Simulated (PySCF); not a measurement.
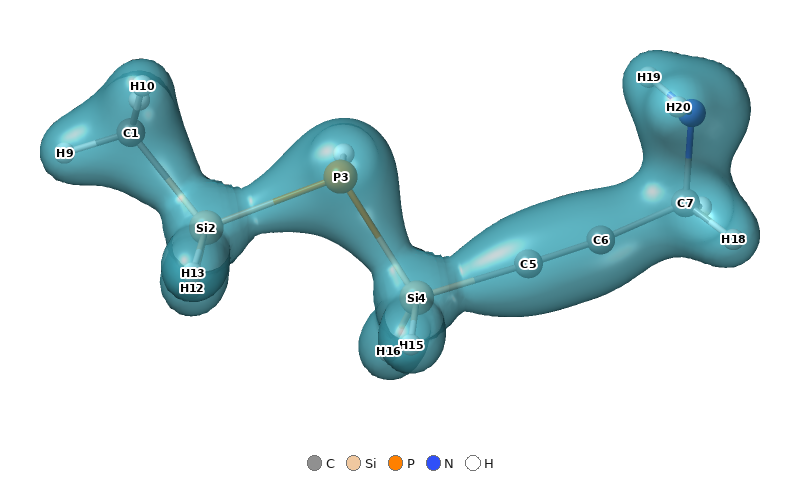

Figure. C$_{4}$H$_{12}$NPSi$_{2}$ (SMILES C[SiH2]P[SiH2]C#CCN). Isosurface of the total electron density at 0.5 e/Å³ (cyan), seen across its widest extent.

Geometry: GFN2-xTB.

Computed with PBE0/pcSseg-1, SCF density, gas phase, non-relativistic in PySCF.

The calculation's input:

```
{"job": {"kind": "nmr", "xc": "PBE0", "basis": "pcSseg-1"}, "charge": 0, "multiplicity": 1}
C     -4.218439     1.446584     0.683501
Si    -3.246772    -0.037768     0.010147
P     -1.099651     0.242954     0.564220
Si    -0.120614    -1.354944    -0.664367
C      1.691718    -1.022747    -0.579479
C      2.871024    -0.770672    -0.527344
C      4.264611    -0.384340    -0.348115
N      4.480047     0.515459     0.778320
H     -5.284778     1.314310     0.530184
H     -4.044731     1.572287     1.748646
H     -3.923118     2.369898     0.192468
H     -3.461552    -0.154102    -1.440400
H     -3.681901    -1.286784     0.644709
H     -0.860990     1.265458    -0.332047
H     -0.439227    -2.641563    -0.038990
H     -0.530132    -1.339612    -2.075011
H      4.620279     0.115482    -1.256127
H      4.873563    -1.281301    -0.189658
H      3.937036     1.364551     0.656844
H      4.168477     0.077529     1.639461
```

Run with:

```sh
OMP_NUM_THREADS=1 python probes_run.py task.json out
```

Q: Which contacts does the surface bridge?

A: At this value the surface is in one piece. It bridges the sampled C–C (1.21 Å), C–N (1.46 Å), C–Si (1.84 Å) and Si–P (2.24 Å) contacts, where the density stays above the isovalue. On the grid the lowest density along these lines, outside the cores, is 2.7 e/Å³ (C–C, 1.21 Å), 1.8 e/Å³ (C–N, 1.46 Å), 0.76 e/Å³ (C–Si, 1.84 Å) and 0.64 e/Å³ (Si–P, 2.24 Å).

Run time: the PBE0/pcSseg-1 NMR shielding run behind this (20 atoms in its input) took 1.7 min of wall time on one thread of Arm Neoverse N1, with a peak memory of 0.97 GiB. The host was shared with other jobs, which can slow a run.
